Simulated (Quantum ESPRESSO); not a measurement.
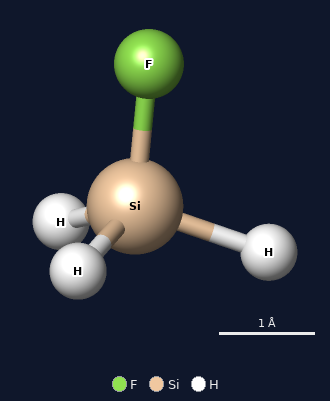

**Figure 1.** The starting structure (ball-and-stick view of the molecule without its box, seen at a tilt).

# SiH3F: geometry relaxation (part 1 of 4)

SiH3F (5 atoms in the cell), computed with Kohn-Sham DFT of a periodic cell, RPBE with D3(BJ), unnamed-code NC SR PBE, no spin polarisation (Quantum ESPRESSO 7.5).

## Input file
```
&CONTROL
  calculation = 'relax'
  prefix = 'pwscf'
  outdir = './tmp'
  pseudo_dir = './pseudo'
  tprnfor = .true.
  disk_io = 'low'
  nstep = 40
  forc_conv_thr = 0.0004
  etot_conv_thr = 1d-05
  max_seconds = 770
/
&SYSTEM
  ibrav = 0
  nat = 5
  ntyp = 3
  ecutwfc = 97
  nbnd = 13
  input_dft = 'rpbe'
  occupations = 'fixed'
  vdw_corr = 'grimme-d3'
  dftd3_version = 4
  assume_isolated = 'mt'
/
&ELECTRONS
  conv_thr = 0.0001
  electron_maxstep = 120
  mixing_beta = 0.5
/
&IONS
  ion_dynamics = 'bfgs'
/
ATOMIC_SPECIES
F     18.9984 F.upf
Si    28.0850 Si.upf
H      1.0080 H.upf
CELL_PARAMETERS angstrom
  12.0000000000    0.0000000000    0.0000000000
   0.0000000000   12.0000000000    0.0000000000
   0.0000000000    0.0000000000   12.0000000000
ATOMIC_POSITIONS angstrom
F      5.0000040000    6.1837080000    7.1801880000
Si     6.2192760000    5.9925840000    6.2532360000
H      5.7992040000    5.8714680000    4.9085880000
H      6.9760200000    4.7842920000    6.7446000000
H      7.0475280000    7.2373080000    6.4438680000
K_POINTS gamma
```

Run as:
```bash
OMP_NUM_THREADS=1 pw.x -in pw.in > pw.out
```

## Log
```
This program is part of the open-source Quantum ESPRESSO suite
     for quantum simulation of materials; please cite
         "P. Giannozzi et al., J. Phys.:Condens. Matter 21 395502 (2009);
         "P. Giannozzi et al., J. Phys.:Condens. Matter 29 465901 (2017);
         "P. Giannozzi et al., J. Chem. Phys. 152 154105 (2020);
          URL
     in publications or presentations arising from this work. More details at

     IMPORTANT: XC functional enforced from input :
     Exchange-correlation= RPBE
                           (   1   4  44   4   0   0   0)
     Any further DFT definition will be discarded
     Please, verify this is what you really want

     gamma-point specific algorithms are used

     G-vector sticks info
     --------------------
     sticks:   dense  smooth     PW     G-vecs:    dense   smooth      PW
     Sum       15877   15877   3985              1504595  1504595  188183

     Using Slab Decomposition

     bravais-lattice index     =            0
     lattice parameter (alat)  =      22.6767  a.u.
     unit-cell volume          =   11661.1220 (a.u.)^3
     number of atoms/cell      =            5
     number of atomic types    =            3
     number of electrons       =        14.00
     number of Kohn-Sham states=           13
     kinetic-energy cutoff     =      97.0000  Ry
     charge density cutoff     =     388.0000  Ry
     scf convergence threshold =      1.0E-04
     mixing beta               =       0.5000
     number of iterations used =            8  plain     mixing
     energy convergence thresh.=      1.0E-05
     force convergence thresh. =      4.0E-04
     Exchange-correlation= RPBE
                           (   1   4  44   4   0   0   0)
     nstep                     =           40

     Assuming isolated system, Martyna-Tuckerman method

     celldm(1)=  22.676713  celldm(2)=   0.000000  celldm(3)=   0.000000
     celldm(4)=   0.000000  celldm(5)=   0.000000  celldm(6)=   0.000000

     crystal axes: (cart. coord. in units of alat)
               a(1) = (   1.000000   0.000000   0.000000 )
               a(2) = (   0.000000   1.000000   0.000000 )
               a(3) = (   0.000000   0.000000   1.000000 )

     reciprocal axes: (cart. coord. in units 2 pi/alat)
               b(1) = (  1.000000  0.000000  0.000000 )
               b(2) = (  0.000000  1.000000  0.000000 )
               b(3) = (  0.000000  0.000000  1.000000 )

     PseudoPot. # 1 for F  read from file:
     F.upf
     Pseudo is Norm-conserving + core correction, Zval =  7.0
    unnamed make-channels, of a published file: Generated using ONCVPSP code by D. R.
     Using radial grid of  832 points,  5 beta functions with:
                l(1) =   0
                l(2) =   0
                l(3) =   1
                l(4) =   1
                l(5) =   2

     PseudoPot. # 2 for Si read from file:
     Si.upf
     Pseudo is Norm-conserving + core correction, Zval =  4.0
    unnamed make-channels, of a published file: Generated using ONCVPSP code by D. R.
     Using radial grid of 1510 points,  6 beta functions with:
                l(1) =   0
                l(2) =   0
                l(3) =   1
                l(4) =   1
                l(5) =   2
                l(6) =   2

     PseudoPot. # 3 for H  read from file:
     H.upf
     Pseudo is Norm-conserving, Zval =  1.0
    unnamed make-channels, of a published file: Generated using ONCVPSP code by D. R.
     Using radial grid of 1166 points,  3 beta functions with:
                l(1) =   0
                l(2) =   0
                l(3) =   1

     atomic species   valence    mass     pseudopotential
     F                 7.00    18.99840     F ( 1.00)
     Si                4.00    28.08500     Si( 1.00)
     H                 1.00     1.00800     H ( 1.00)

     No symmetry found

   Cartesian axes

     site n.     atom                  positions (alat units)
         1        F      tau(   1) = (   0.4166670   0.5153090   0.5983490  )
         2        Si     tau(   2) = (   0.5182730   0.4993820   0.5211030  )
         3        H      tau(   3) = (   0.4832670   0.4892890   0.4090490  )
         4        H      tau(   4) = (   0.5813350   0.3986910   0.5620500  )
         5        H      tau(   5) = (   0.5872940   0.6031090   0.5369890  )

     --------------------------------------------
     DFT-D3 Dispersion Correction (3-body terms):
     --------------------------------------------
       Reference C6 values for interpolation:

         atom   Coordination number   C6
         H          0.912             6.05
         H          0.000            15.18
         F          0.000            19.38
         F          0.998            14.27
         Si         0.000           635.71
         Si         0.951           540.53
         Si         1.944           466.25
         Si         2.941           443.01
         Si         3.868           299.55

       Values used:

         atom   Coordination number  R0_AB[au]  C6      C8
         F          1.001            2.173     14.35    245.54
         Si         3.914            3.583    302.35  21626.21
         H          0.990            2.062      6.19     74.84
         H          0.963            2.062      6.22     75.19
         H          0.963            2.062      6.22     75.19

         Molecular C6 ( Ry / a.u.^6 ) =       793.65

     number of k points=     1
                       cart. coord. in units 2pi/alat
        k(    1) = (   0.0000000   0.0000000   0.0000000), wk =   2.0000000

     Dense  grid:   752298 G-vectors     FFT dimensions: ( 144, 144, 144)

     Initial potential from superposition of free atoms

     starting charge      13.9994, renormalised to      14.0000

     negative rho (up, down):  5.663E-04 0.000E+00
     Starting wfcs are   11 randomized atomic wfcs +    2 random wfcs

     Self-consistent Calculation

     iteration #  1     ecut=    97.00 Ry     beta= 0.50
     Davidson diagonalization with overlap
     ethr =  1.00E-02,  avg # of iterations =  8.0

     negative rho (up, down):  2.178E-04 0.000E+00

     total energy              =     -62.33997354 Ry
     estimated scf accuracy    <       0.37265272 Ry

     iteration #  2     ecut=    97.00 Ry     beta= 0.50
     Davidson diagonalization with overlap
     ethr =  2.66E-03,  avg # of iterations =  2.0

     negative rho (up, down):  1.036E-04 0.000E+00

     total energy              =     -62.37631233 Ry
     estimated scf accuracy    <       0.06482042 Ry

     iteration #  3     ecut=    97.00 Ry     beta= 0.50
     Davidson diagonalization with overlap
     ethr =  4.63E-04,  avg # of iterations =  5.0

     negative rho (up, down):  1.407E-05 0.000E+00

     total energy              =     -62.38199804 Ry
     estimated scf accuracy    <       0.00768294 Ry

     iteration #  4     ecut=    97.00 Ry     beta= 0.50
     Davidson diagonalization with overlap
     ethr =  5.49E-05,  avg # of iterations =  9.0

     negative rho (up, down):  5.345E-06 0.000E+00

     total energy              =     -62.38314360 Ry
     estimated scf accuracy    <       0.00056571 Ry

     iteration #  5     ecut=    97.00 Ry     beta= 0.50
     Davidson diagonalization with overlap
     c_bands:  2 eigenvalues not converged
     ethr =  4.04E-06,  avg # of iterations = 20.0

     End of self-consistent calculation

          k = 0.0000 0.0000 0.0000 ( 94092 PWs)   bands (ev):

   -30.0955 -13.9106 -11.1382 -10.9544 -10.9321  -8.4101  -8.0941  -1.1394
    -0.4742   0.1558   0.3203   0.6341   0.6544

     highest occupied, lowest unoccupied level (ev):    -8.0941   -1.1394

!    total energy              =     -62.38334422 Ry
     estimated scf accuracy    <       0.00003685 Ry

     The total energy is the sum of the following terms:
     one-electron contribution =    -171.91083259 Ry
     hartree contribution      =      88.44044494 Ry
     xc contribution           =     -17.12538311 Ry
     ewald contribution        =      38.23860002 Ry
     DFT-D3 Dispersion         =      -0.02617349 Ry

     convergence has been achieved in   5 iterations

     Forces acting on atoms (cartesian axes, Ry/au):

     atom    1 type  1   force =    -0.09379268    0.00847000    0.06253436
     atom    2 type  2   force =     0.11378698    0.00333399    0.01082466
     atom    3 type  3   force =    -0.01669484   -0.00860741   -0.05596456
     atom    4 type  3   force =    -0.00404228    0.00758746   -0.00980826
     atom    5 type  3   force =     0.00074283   -0.01078405   -0.00758620

     Total force =     0.172292     Total SCF correction =     0.003176

     BFGS Geometry Optimization
     Energy error            =      3.0E-02 Ry
     Gradient error          =      1.1E-01 Ry/Bohr

     number of scf cycles    =   1
     number of bfgs steps    =   0

     energy             new  =     -62.3833442236 Ry

     new trust radius        =       0.1143493155 bohr
     new conv_thr            =       0.0001000000 Ry

ATOMIC_POSITIONS (angstrom)
F                4.9503710489        6.1881901323        7.2132797604
Si               6.2794894778        5.9943482738        6.2589641610
H                5.7903694702        5.8669131561        4.8789728323
H                6.9738809169        4.7883071123        6.7394096912
H                7.0479210862        7.2316013255        6.4398535551

     NEW-OLD atomic charge density approx. for the potential

     negative rho (up, down):  8.114E-04 0.000E+00

     Self-consistent Calculation

     iteration #  1     ecut=    97.00 Ry     beta= 0.50
     Davidson diagonalization with overlap
     c_bands:  2 eigenvalues not converged
     ethr =  1.00E-06,  avg # of iterations = 20.0

     negative rho (up, down):  3.655E-04 0.000E+00

     total energy              =     -62.39315582 Ry
     estimated scf accuracy    <       0.00458030 Ry

     iteration #  2     ecut=    97.00 Ry     beta= 0.50
     Davidson diagonalization with overlap
     ethr =  3.27E-05,  avg # of iterations =  2.0

     negative rho (up, down):  9.632E-05 0.000E+00

     total energy              =     -62.39339141 Ry
     estimated scf accuracy    <       0.00054696 Ry

     iteration #  3     ecut=    97.00 Ry     beta= 0.50
     Davidson diagonalization with overlap
     ethr =  3.91E-06,  avg # of iterations =  8.0

     End of self-consistent calculation

          k = 0.0000 0.0000 0.0000 ( 94092 PWs)   bands (ev):

   -29.1761 -13.8537 -10.7768 -10.3490 -10.3279  -8.4389  -8.3644  -1.3596
    -0.5459   0.1105   0.2197   0.5531   0.6052

     highest occupied, lowest unoccupied level (ev):    -8.3644   -1.3596

!    total energy              =     -62.39349847 Ry
     estimated scf accuracy    <       0.00003429 Ry

     The total energy is the sum of the following terms:
     one-electron contribution =    -169.57550203 Ry
     hartree contribution      =      87.41430006 Ry
     xc contribution           =     -17.05052694 Ry
     ewald contribution        =      36.84415959 Ry
     DFT-D3 Dispersion         =      -0.02592914 Ry

     convergence has been achieved in   3 iterations

     Forces acting on atoms (cartesian axes, Ry/au):

     atom    1 type  1   force =     0.00841553   -0.00531901   -0.00767320
     atom    2 type  2   force =    -0.03990554    0.00962221    0.02730081
     atom    3 type  3   force =     0.00320314   -0.00431936   -0.01448186
     atom    4 type  3   force =     0.01117163   -0.00727581   -0.00209260
     atom    5 type  3   force =     0.01711524    0.00729196   -0.00305316

     Total force =     0.058005     Total SCF correction =     0.013053
     SCF correction compared to forces is large: reduce conv_thr to get better values
     Energy error            =      1.0E-02 Ry
     Gradient error          =      4.0E-02 Ry/Bohr

     number of scf cycles    =   2
     number of bfgs steps    =   1

     energy             old  =     -62.3833442236 Ry
     energy             new  =     -62.3934984654 Ry

     CASE: energy            _new < energy            _old

     new trust radius        =       0.0372213292 bohr
     new conv_thr            =       0.0000997639 Ry

ATOMIC_POSITIONS (angstrom)
F                4.9510241684        6.1860577732        7.2119063988
Si               6.2651918512        5.9988371296        6.2717464620
H                5.7912612228        5.8646574900        4.8704927652
H                6.9788247965        4.7852549665        6.7381260783
H                7.0557299611        7.2345526407        6.4382082957

     NEW-OLD atomic charge density approx. for the potential

     negative rho (up, down):  3.368E-05 0.000E+00

     Self-consistent Calculation

     iteration #  1     ecut=    97.00 Ry     beta= 0.50
     Davidson diagonalization with overlap
     ethr =  1.00E-06,  avg # of iterations =  5.0

     negative rho (up, down):  1.353E-05 0.000E+00

     total energy              =     -62.39530536 Ry
     estimated scf accuracy    <       0.00019479 Ry

     iteration #  2     ecut=    97.00 Ry     beta= 0.50
     Davidson diagonalization with overlap
     ethr =  1.39E-06,  avg # of iterations =  2.0

     End of self-consistent calculation

          k = 0.0000 0.0000 0.0000 ( 94092 PWs)   bands (ev):

   -29.3910 -13.8254 -10.8739 -10.4620 -10.4420  -8.3950  -8.3243  -1.2835
    -0.5330   0.1289   0.2349   0.5806   0.6190

     highest occupied, lowest unoccupied level (ev):    -8.3243   -1.2835

!    total energy              =     -62.39531906 Ry
     estimated scf accuracy    <       0.00003625 Ry

     The total energy is the sum of the following terms:
     one-electron contribution =    -169.77291322 Ry
     hartree contribution      =      87.47349531 Ry
     xc contribution           =     -17.05118994 Ry
     ewald contribution        =      36.98120288 Ry
     DFT-D3 Dispersion         =      -0.02591409 Ry

     convergence has been achieved in   2 iterations

     Forces acting on atoms (cartesian axes, Ry/au):

     atom    1 type  1   force =     0.00462666    0.00002345   -0.00212600
     atom    2 type  2   force =    -0.01951050    0.00304260    0.00713611
     atom    3 type  3   force =     0.00186211   -0.00345342   -0.00266295
     atom    4 type  3   force =     0.00360809   -0.00222097   -0.00138228
     atom    5 type  3   force =     0.00941364    0.00260833   -0.00096488

     Total force =     0.024606     Total SCF correction =     0.007922
     SCF correction compared to forces is large: reduce conv_thr to get better values
     Energy error            =      1.8E-03 Ry
     Gradient error          =      2.0E-02 Ry/Bohr

     number of scf cycles    =   3
     number of bfgs steps    =   2

     energy             old  =     -62.3934984654 Ry
     energy             new  =     -62.3953190582 Ry

     CASE: energy            _new < energy            _old

     new trust radius        =       0.0270276418 bohr
     new conv_thr            =       0.0000487763 Ry

ATOMIC_POSITIONS (angstrom)
F                4.9527728804        6.1864522888        7.2116475556
Si               6.2521492674        6.0011804634        6.2771277989
H                5.7924078495        5.8616510923        4.8675700255
H                6.9814470265        4.7837613473        6.7368045717
H                7.0632549762        7.2363148083        6.4373300483

     NEW-OLD atomic charge density approx. for the potential

     negative rho (up, down):  2.012E-05 0.000E+00

     Self-consistent Calculation

     iteration #  1     ecut=    97.00 Ry     beta= 0.50
     Davidson diagonalization with overlap
     ethr =  1.00E-06,  avg # of iterations =  6.0

     negative rho (up, down):  8.173E-06 0.000E+00

     total energy              =     -62.39566240 Ry
     estimated scf accuracy    <       0.00009511 Ry

     iteration #  2     ecut=    97.00 Ry     beta= 0.50
     Davidson diagonalization with overlap
     ethr =  6.79E-07,  avg # of iterations =  2.0

     End of self-consistent calculation

          k = 0.0000 0.0000 0.0000 ( 94092 PWs)   bands (ev):

   -29.5686 -13.8291 -10.9501 -10.5708 -10.5593  -8.3641  -8.3126  -1.2459
    -0.5315   0.1453   0.2307   0.5822   0.6210

     highest occupied, lowest unoccupied level (ev):    -8.3126   -1.2459

!    total energy              =     -62.39567749 Ry
     estimated scf accuracy    <       0.00002100 Ry

     The total energy is the sum of the following terms:
     one-electron contribution =    -169.95161514 Ry
     hartree contribution      =      87.53716857 Ry
     xc contribution           =     -17.05334541 Ry
     ewald contribution        =      37.09802486 Ry
     DFT-D3 Dispersion         =      -0.02591037 Ry

     convergence has been achieved in   2 iterations

     Forces acting on atoms (cartesian axes, Ry/au):

     atom    1 type  1   force =    -0.00954560   -0.00229135    0.00461803
     atom    2 type  2   force =     0.00357871    0.00186486   -0.00288700
     atom    3 type  3   force =     0.00133046   -0.00153761    0.00079356
     atom    4 type  3   force =     0.00003914    0.00310384   -0.00179039
     atom    5 type  3   force =     0.00459728   -0.00113974   -0.00073419

     Total force =     0.013524     Total SCF correction =     0.004815
     SCF correction compared to forces is large: reduce conv_thr to get better values
     Energy error            =      3.6E-04 Ry
     Gradient error          =      9.5E-03 Ry/Bohr

     number of scf cycles    =   4
     number of bfgs steps    =   3

     energy             old  =     -62.3953190582 Ry
     energy             new  =     -62.3956774939 Ry

     CASE: energy            _new < energy            _old

     new trust radius        =       0.0093553764 bohr
     new conv_thr            =       0.0000238640 Ry

ATOMIC_POSITIONS (angstrom)
F                4.9484504571        6.1852995772        7.2137681375
Si               6.2513741900        6.0026210443        6.2771062502
H                5.7932498522        5.8603857806        4.8671331310
H                6.9820695034        4.7848999729        6.7356975782
H                7.0668879973        7.2361536249        6.4367749031

     NEW-OLD atomic charge density approx. for the potential

     negative rho (up, down):  5.484E-05 0.000E+00

     Self-consistent Calculation

     iteration #  1     ecut=    97.00 Ry     beta= 0.50
     Davidson diagonalization with overlap
     ethr =  1.00E-06,  avg # of iterations =  5.0

     negative rho (up, down):  2.458E-05 0.000E+00

     total energy              =     -62.39579999 Ry
     estimated scf accuracy    <       0.00004217 Ry

     iteration #  2     ecut=    97.00 Ry     beta= 0.50
     Davidson diagonalization with overlap
     ethr =  3.01E-07,  avg # of iterations =  2.0

     End of self-consistent calculation

          k = 0.0000 0.0000 0.0000 ( 94092 PWs)   bands (ev):

   -29.5481 -13.8298 -10.9482 -10.5577 -10.5477  -8.3645  -8.3232  -1.2543
    -0.5379   0.1457   0.2231   0.5677   0.6164

     highest occupied, lowest unoccupied level (ev):    -8.3232   -1.2543

!    total energy              =     -62.39580896 Ry
     estimated scf accuracy    <       0.00000586 Ry
```

Run time: the RPBE+D3(BJ) relaxation behind this (5 atoms in its input) needed 10 min on one thread of AMD EPYC (Zen 3). The host was shared with other jobs.
